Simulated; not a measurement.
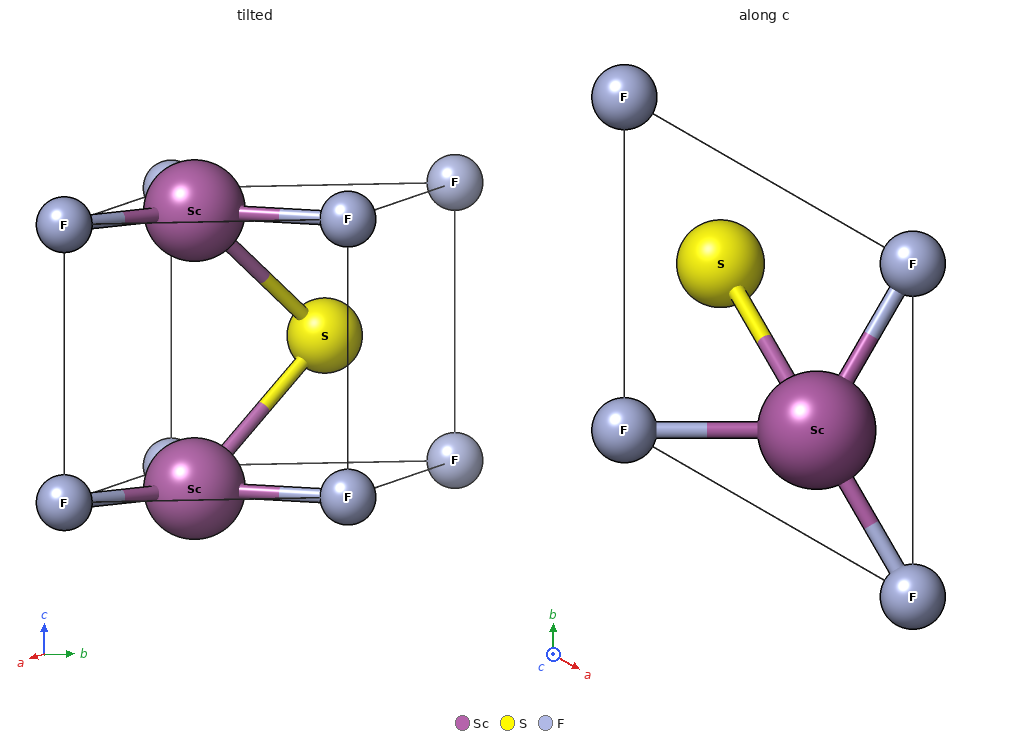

Ball-and-stick drawing of the structure, looking slightly off an axis and along the c axis. The lines enclose the conventional unit cell; boundary atoms appear with their images.

ScSF, space group P-6m2 (No. 187), a = 3.686 Å, b = 3.686 Å, c = 3.611 Å, α = 90.00°, β = 90.00°, γ = 120.00°. The initial geometry was a structure type filled with these elements by a generator (whether the compound takes this form wasn't checked). Earlier steps of the study may have refined or changed the cell and positions. It went into a calculation with the program.

This one geometry was computed with an electronic-structure code (DFT, plane waves, PAW) at four levels of theory: PBE+D3(BJ), LDA, HSE06 and r2SCAN.

Which level gives the highest pressure at this volume, and what does that say about its equilibrium volume?

Highest: r2SCAN (1.6 GPa), which points to the largest equilibrium volume. Lowest, with the smallest volume: LDA (-5.7 GPa). Levels within 0.5 GPa of each other can't be told apart.

How does the band gap change with the level of theory?

LDA: a gap of 0.97 eV, direct; PBE+D3(BJ): a gap of 1.09 eV, direct; r2SCAN: a gap of 1.48 eV, direct; HSE06: a gap of 2.16 eV, direct.

Collect the results in a table.

| level | cutoff (eV) | k-mesh of the run's cell | gap (eV) | pressure (GPa) |
| --- | --- | --- | --- | --- |
| PBE+D3(BJ) | 420 | 9×9×8 | 1.09 | 0.0 |
| LDA | 420 | 9×9×8 | 0.97 | -5.7 |
| HSE06 | 420 | 6×6×6 | 2.16 | 0.9 |
| r2SCAN | 500 | 9×9×8 | 1.48 | 1.6 |

Gaps are taken on the k-mesh, the band path or extra points of each run.

Wall-clock times with 3 atoms in the input: PBE+D3(BJ) single point, 26 s; LDA single point, 29 s; r2SCAN single point, 45 s; HSE06 single point, 8.3 min. They ran on one thread of Arm Neoverse V2. Launch command: `dft run input.yaml --threads 1 --pin off --max-ram 2048MiB --backend cpu --events-out ev --progress --plain --runs-dir out`. The times give a sense of scale, and aren't a controlled comparison. The hosts were shared, and the program was a development build.
